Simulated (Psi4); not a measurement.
**CH2FI (SMILES FCI) at PBE/def2-SVP (core potential)**

What is the energy change on altering one bond length of CH2FI at PBE/def2-SVP (core potential)? 

The calculation is run with Psi4 1.11.

## Step 1: The structure to begin with

CH2FI: 5 atoms, total charge 0, spin state singlet. As SMILES, `FCI`. The coordinates come from a PBE0-D4/def2-TZVP relaxation.

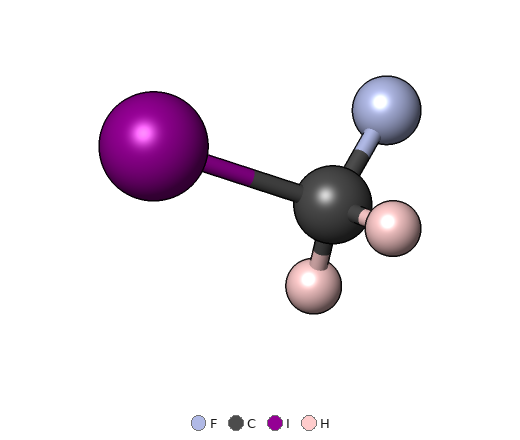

Viewed from a chosen angle; fluorine light blue, carbon dark grey, iodine purple, hydrogen pink.

## Step 2: Energy and forces at PBE/def2-SVP (core potential)

Contents of input.inp:

```
memory 1600 mb

molecule mol {
  0 1
  F      1.196300     0.710900    -0.175500
  C      0.160600    -0.114100     0.103400
  I     -1.632300     0.547900    -0.864200
  H      0.368100    -1.112000    -0.277200
  H     -0.042700    -0.106200     1.172200
  symmetry c1
  no_reorient
  no_com
}

set basis def2-SVP
set puream true
set e_convergence 1e-09
set d_convergence 1e-08
set scf_type pk
set dft_radial_points 99
set dft_spherical_points 590

E, wfn = gradient('pbe', return_wfn=True)
oeprop(wfn, 'WIBERG_LOWDIN_INDICES', 'DIPOLE', 'LOWDIN_CHARGES', title='PBE')
```

On the command line:

```console
$ psi4 input.inp input.out -n 1
```

input.out:

```text
[...]
    !!!  WARNING: ECP capability is in beta. Please check occupations closely.  !!!
[...]
  Running in c1 symmetry.
[...]
  Nuclear repulsion =  119.814502107405204
[...]
  Multiplicity = 1
[...]
  Nalpha       = 21
  Nbeta        = 21
[...]
    Number of basis functions: 64
[...]
   @RKS iter   1:  -436.37485755304812   -2.61306e+00   8.79503e-03 DIIS/ADIIS
[...]
   @RKS iter  11:  -436.56534165986045   -3.12639e-12   8.23196e-09 DIIS
[...]
    Orbital Energies [Eh]
    ---------------------
    Doubly Occupied:
       1A    -24.274633     2A    -10.017861     3A     -6.607185
       4A     -4.678296     5A     -4.662940     6A     -4.662167
       7A     -1.815280     8A     -1.810855     9A     -1.810229
      10A     -1.797604    11A     -1.797596    12A     -1.108139
      13A     -0.685488    14A     -0.592224    15A     -0.469733
      16A     -0.465173    17A     -0.416537    18A     -0.317398
      19A     -0.295712    20A     -0.236595    21A     -0.229404
[...]
  @RKS Final Energy:  -436.56534165986045
   => Energetics <=
    Nuclear Repulsion Energy =            119.8145021074052039
    One-Electron Energy =                -948.0420747230836014
    Two-Electron Energy =                 430.3407287717992062
    DFT Exchange-Correlation Energy =     -38.6784978159813093
    Empirical Dispersion Energy =           0.0000000000000000
    VV10 Nonlocal Energy =                  0.0000000000000000
    Total Energy =                       -436.5653416598604508
[...]
  -Total Gradient:
     Atom            X                  Y                   Z
    ------   -----------------  -----------------  -----------------
       1       -0.004959394664    -0.003366846055     0.000935422593
       2       -0.009294231121    -0.007953804524     0.002876436078
       3        0.011490911727    -0.003119690128     0.005421360099
       4       -0.000965579507     0.012994003285     0.003687769045
       5        0.003749520480     0.001464541015    -0.012927604059
[...]
 Multipole Moments:
 ------------------------------------------------------------------------------------
     Multipole            Electronic (a.u.)      Nuclear  (a.u.)        Total (a.u.)
 ------------------------------------------------------------------------------------
 L = 1.  Multiply by 2.5417464519 to convert [e a0] to [Debye]
 Dipole X            :         54.3836029          -54.3330276            0.0505752
 Dipole Y            :        -34.8702035           34.3794095           -0.4907940
 Dipole Z            :         41.3035713          -40.9486644            0.3549069
 Magnitude           :                                                    0.6077792
[...]
```

Run time: 11 s. Hardware: 1 thread of Intel Xeon Platinum 8488C (Sapphire Rapids), shared host; peak memory 0.7 GiB.

## Step 3: The distorted shape, same level

Contents of calc.inp:

```
memory 1600 mb

molecule {
  0 1
  F      1.351692     0.834679    -0.217345
  C      0.160600    -0.114100     0.103400
  I     -1.632300     0.547900    -0.864200
  H      0.368100    -1.112000    -0.277200
  H     -0.042700    -0.106200     1.172200
  symmetry c1
}

set basis def2-SVP
set reference rks
set puream true
set e_convergence 1e-09
set d_convergence 1e-08
set scf_type pk
set dft_radial_points 99
set dft_spherical_points 590

energy_value, wavefunction = gradient('pbe', return_wfn=True)
oeprop(wavefunction, 'QUADRUPOLE', 'LOWDIN_CHARGES', 'MAYER_INDICES')
print_variables()
```

On the command line:

```console
$ psi4 -n 1 calc.inp calc.out
```

calc.out:

```text
[...]
    !!!  WARNING: ECP capability is in beta. Please check occupations closely.  !!!
[...]
  Running in c1 symmetry.
[...]
  Nuclear repulsion =  114.664043697722391
[...]
  Multiplicity = 1
[...]
  Nalpha       = 21
  Nbeta        = 21
[...]
    Number of basis functions: 64
[...]
   @RKS iter   1:  -436.36184979580969   -2.82982e+00   8.71666e-03 ADIIS/DIIS
[...]
   @RKS iter  12:  -436.54810845293042   -3.41061e-13   9.69289e-10 DIIS
[...]
    Orbital Energies [Eh]
    ---------------------
    Doubly Occupied:
       1A    -24.245114     2A    -10.024344     3A     -6.618529
       4A     -4.690054     5A     -4.674249     6A     -4.673056
       7A     -1.826832     8A     -1.822399     9A     -1.821472
      10A     -1.808518    11A     -1.808500    12A     -1.024011
      13A     -0.695110    14A     -0.593593    15A     -0.439408
      16A     -0.424383    17A     -0.378703    18A     -0.301734
      19A     -0.294533    20A     -0.244768    21A     -0.237562
[...]
  @RKS Final Energy:  -436.54810845293042
   => Energetics <=
    Nuclear Repulsion Energy =            114.6640436977223914
    One-Electron Energy =                -937.9654010233845156
    Two-Electron Energy =                 425.3541701407993401
    DFT Exchange-Correlation Energy =     -38.6009212680676370
    Empirical Dispersion Energy =           0.0000000000000000
    VV10 Nonlocal Energy =                  0.0000000000000000
    Total Energy =                       -436.5481084529304212
[...]
  -Total Gradient:
     Atom            X                  Y                   Z
    ------   -----------------  -----------------  -----------------
       1        0.057561438152     0.047900422827    -0.016919441548
       2       -0.045287638832    -0.048554157481     0.020848326369
       3        0.000280740511    -0.002201658767     0.001606631312
       4       -0.008669044910     0.007281390914     0.005672703383
       5       -0.003880960239    -0.004430682860    -0.011203682933
[...]
 Multipole Moments:
 ------------------------------------------------------------------------------------
     Multipole            Electronic (a.u.)      Nuclear  (a.u.)        Total (a.u.)
 ------------------------------------------------------------------------------------
 L = 1.  Multiply by 2.5417464519 to convert [e a0] to [Debye]
 Dipole X            :        -37.5824761           37.2532891           -0.3291870
 Dipole Y            :          3.9965409           -4.6053670           -0.6088261
 Dipole Z            :        -13.4266339           13.7557997            0.3291657
 Magnitude           :                                                    0.7664094
 L = 2.  Multiply by 1.3450342976 to convert [e a0^2] to [Debye ang]
 Quadrupole XX       :       -297.5244592          267.0601914          -30.4642677
 Quadrupole XY       :          2.1189728           -4.6033747           -2.4844019
[...]
```

It took 12 s on 1 thread of Intel Xeon Platinum 8488C (Sapphire Rapids), shared host; peak memory 0.7 GiB.

## Step 4: Summary of results

At PBE/def2-SVP (core potential):

| quantity | value |
| --- | --- |
| first shape: total energy | -436.56534 Eh |
| first shape: dipole moment | 1.54 D |
| first shape: HOMO energy | -6.24 eV |
| first shape: LUMO energy | -1.76 eV |
| first shape: HOMO–LUMO gap | 4.48 eV |
| first shape: largest force on an atom | 0.696 eV/Å |
| distorted shape: total energy | -436.54811 Eh |
| distorted shape: dipole moment | 1.95 D |
| distorted shape: HOMO energy | -6.46 eV |
| distorted shape: LUMO energy | -2.12 eV |
| distorted shape: HOMO–LUMO gap | 4.35 eV |
| distorted shape: largest force on an atom | 3.948 eV/Å |
| energy change with the F1–C2 bond stretched from 1.353 to 1.556 Å | 0.469 eV |

In words: With the F1–C2 bond stretched from 1.353 to 1.556 Å the energy rises by 0.47 eV (45.2 kJ/mol). The first shape isn't relaxed at this level, so the change isn't measured from a minimum. The largest force (first shape) is 0.70 eV/Å: the shape isn't a stationary point for this species at this level.
